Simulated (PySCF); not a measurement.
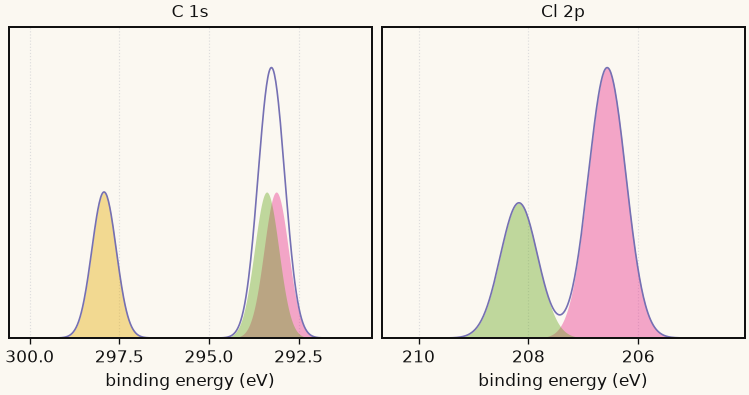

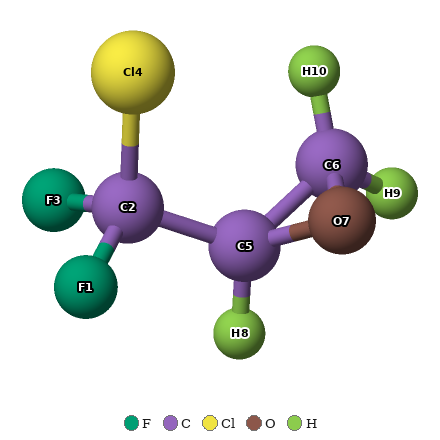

Simulated XPS of C₃H₃ClF₂O, SMILES FC(F)(Cl)[C@H]1CO1. Vertical core-electron binding energies by ΔSCF (HF, pcX-2 on the ionised atom, pcseg-1 elsewhere, spin-free X2C; PySCF 2.14.0, at a PBE0-D3(BJ)/def2-SVP geometry (no frequency check)), gas phase, against the vacuum level. One atom of each kind was ionised; within a panel, areas follow the number of like atoms and 2j + 1 (2p levels are split by first-order spin-orbit coupling, an approximation), each panel is scaled alone, Gaussians of 0.8 eV full width. Only the regions named are shown. Lines closer than the width merge in the curve.

Assign the components.

| level | atoms | binding energy (eV) |
| --- | --- | --- |
| C 1s | C2 | 297.9 |
| C 1s | C5 | 293.4 |
| C 1s | C6 | 293.1 |
| Cl 2p1/2 | Cl4 | 208.2 |
| Cl 2p3/2 | Cl4 | 206.6 |

How large is the chemical shift across the C 1s region?

4.8 eV, from C6 at 293.1 eV to C2 at 297.9 eV.

Note: one conformer of a flexible molecule.

Run time: the PySCF run behind this (10 atoms in its input) took 40 s of wall time on one thread of Arm Neoverse V2, with a peak memory of 0.54 GiB. The host was shared with other jobs.
